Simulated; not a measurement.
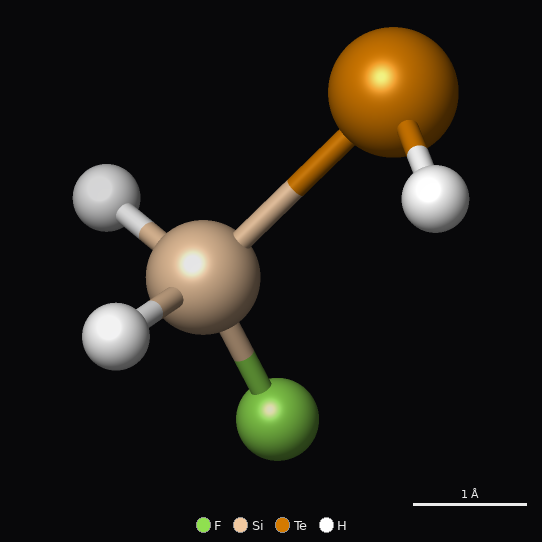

Starting geometry of the run.

The calculation was set up as follows.

```yaml
crystal:
  periodic: [false, false, false]
  atoms:
    - {symbol: F, position_ang: [-1.837746, -0.009259, 0.166710]}
    - {symbol: Si, position_ang: [-0.385219, -0.124367, -0.492705]}
    - {symbol: Te, position_ang: [1.358323, -0.726752, 1.156560]}
    - {symbol: H, position_ang: [-0.419604, -1.220938, -1.486690]}
    - {symbol: H, position_ang: [-0.085507, 1.186098, -1.109760]}
    - {symbol: H, position_ang: [1.411754, 0.831118, 1.719785]}
basis:
  gaussian: {orbitals: def2-SVP}
hamiltonian: {xc: {name: revPBE}}
md: {timestep: 2 fs, n_steps: 30, ensemble: nvt_nose_hoover, temperature: 700, initial_velocities: maxwell_boltzmann, seed: 778}
```

It was started with:

```sh
dft run in.yaml --threads 2 --pin off --events-out ev --progress --plain --max-ram 4352MiB
```

Output (its end):

```
mean field -17931.96238516 eV, -658.9874629339 hartree, gradient 1.1e-5 eV, S^2 0.000000; 1 other end points of the search recorded, 0 dependent functions left out
the calculation of the forces begins
reference -17931.96242175 eV, -658.9874642787 hartree; 25, 25 occupied and 48, 48 virtual orbitals, 838 factors
md step    30: t =    60.00 fs  T =   523.6 K  F+E_penalty+E_count = -17931.96238516 eV  E_kin = 0.270721 eV  conserved = -17931.71943609 eV  (25 SCF iters)
Total energy: -17931.96242175 eV, -658.9874642787 hartree
Atom 0 at    -1.993748    -0.041632     0.111360 Å, force     1.478498    -0.167745    -0.463748 eV/Å
Atom 1 at    -0.408987    -0.069439    -0.518003 Å, force    -1.304612     0.061040     0.756328 eV/Å
Atom 2 at     1.380938    -0.734413     1.179887 Å, force    -0.688850    -0.482920     0.075103 eV/Å
Atom 3 at    -0.361627    -1.031236    -1.638596 Å, force    -0.184306    -0.369605    -0.257848 eV/Å
Atom 4 at    -0.156958     1.294121    -1.058413 Å, force     0.189411     0.252217     0.056598 eV/Å
Atom 5 at     2.164978     0.582926     0.615500 Å, force     0.509860     0.707014    -0.166432 eV/Å
Dipole moment:     0.296267     0.024787    -0.125105 e Å
```

Self-consistency was reached.

Run time: the calculation behind this (6 atoms in its input) took 25 s of wall time on 2 threads of Arm Neoverse V2. The host was shared, so the time is rough. The program was a development build.
